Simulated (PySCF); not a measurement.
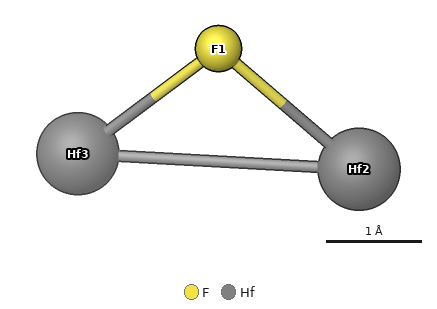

*The structure as given in the input (ball-and-stick view, seen at a tilt; atoms are numbered from 1 in the order of the input). Sticks mark near contacts.*

## Frequency calculation, with input and output: Hf2F (charge +1)

The run: frequency calculation of Hf2F, charge +1. Method and program: RKS-based PBE0, F def2-TZVP, Hf def2-TZVP with ECP60; non-relativistic Hamiltonian with a scalar-relativistic core potential; density fitting (PySCF 2.14.0).

The input
```python
from pyscf import gto, scf, dft
mol = gto.M(atom='''
F      1.338454     0.000000     0.000000
Hf    -0.071182    -1.487885     0.000000
Hf    -0.071182     1.487885     0.000000''',
    basis={'F': 'def2-TZVP', 'Hf': 'def2-TZVP'},
    ecp={'Hf': 'def2-TZVP'},
    charge=1, spin=0)
mf = dft.RKS(mol, xc='PBE0')
mf.grids.atom_grid = (75, 302)
aux = {'F': 'def2-universal-JKFIT', 'Hf': 'def2-universal-JKFIT'}
mf = mf.density_fit(auxbasis=aux)
mf.conv_tol = 1e-09
mf.diis_space = 10
mf.max_cycle = 60
mf.verbose = 4
mf.kernel()
```

The script is an equivalent of the set-up of the self-consistent field. The run itself was carried out by a driver, which started from the orbitals of the step before it where there was one and computed the further properties.

Launched with:
```bash
OMP_NUM_THREADS=4 python axn.py task.json out
```

Output
```
init E= -195.40523776312
  HOMO = -0.351574737523576  LUMO = -0.286199509614878  gap/eV = 1.77895
cycle= 1 E= -195.405237762728  delta_E= 3.92e-10  |g|= 3.29e-05  |ddm|= 6.97e-05
  HOMO = -0.351574665488918  LUMO = -0.28619939307448  gap/eV = 1.77895
cycle= 2 E= -195.405237759748  delta_E= 2.98e-09  |g|= 9e-05  |ddm|= 0.000189
  HOMO = -0.351574685564655  LUMO = -0.286199433738877  gap/eV = 1.77895
cycle= 3 E= -195.405237763194  delta_E= -3.45e-09  |g|= 8.74e-07  |ddm|= 0.000139
  HOMO = -0.35157469246654  LUMO = -0.286199458726058  gap/eV = 1.77895
cycle= 4 E= -195.405237763193  delta_E= 3.41e-13  |g|= 5e-07  |ddm|= 2.09e-06
  HOMO = -0.351574680916807  LUMO = -0.286199448577622  gap/eV = 1.77895
Extra cycle  E= -195.405237763194  delta_E= -1.14e-12  |g|= 5.81e-07  |ddm|= 3.55e-06
converged SCF energy = -195.405237763194
```

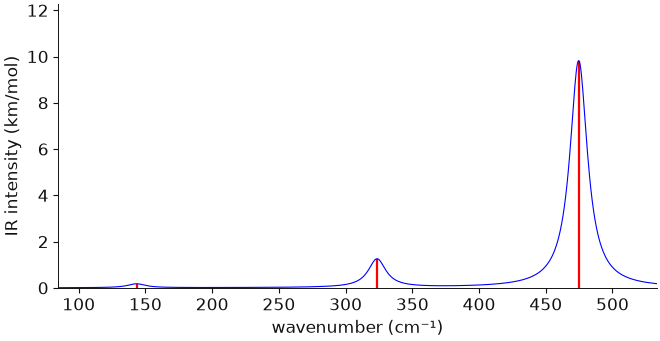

*Harmonic infrared spectrum, unscaled: sticks (degenerate modes added up, dark ones marked on the axis) with a Lorentzian envelope of 16 cm⁻¹ full width, scaled to the tallest stick.*

3 modes from 143 to 475 cm⁻¹, none imaginary. The strongest line is at 475 cm⁻¹ (9.8 km/mol). All modes, in cm⁻¹ (km/mol): 143 (0.2), 324 (1.2), 475 (9.8).

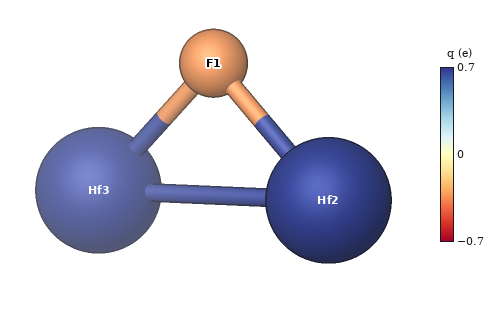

*Mulliken charges, as the colour of each atom (ball-and-stick view, seen at a tilt; atoms are numbered from 1 in the order of the input).*

By element: F −0.33 and Hf +0.67 e.

Key numbers

```csv
quantity,value
outcome,converged
total energy,−195.405238 hartree
HOMO,−9.57 eV
LUMO,−7.79 eV
zero-point energy,0.002145 hartree
"wavenumbers, lowest and highest",143 and 475 cm⁻¹
hardware,"4 threads of INTEL XEON PLATINUM @ 2.30GHz (Emerald Rapids), 24 GiB of memory available, shared host"
wall time,29 s (CPU time 1.7 min)
peak memory,1 GiB
```
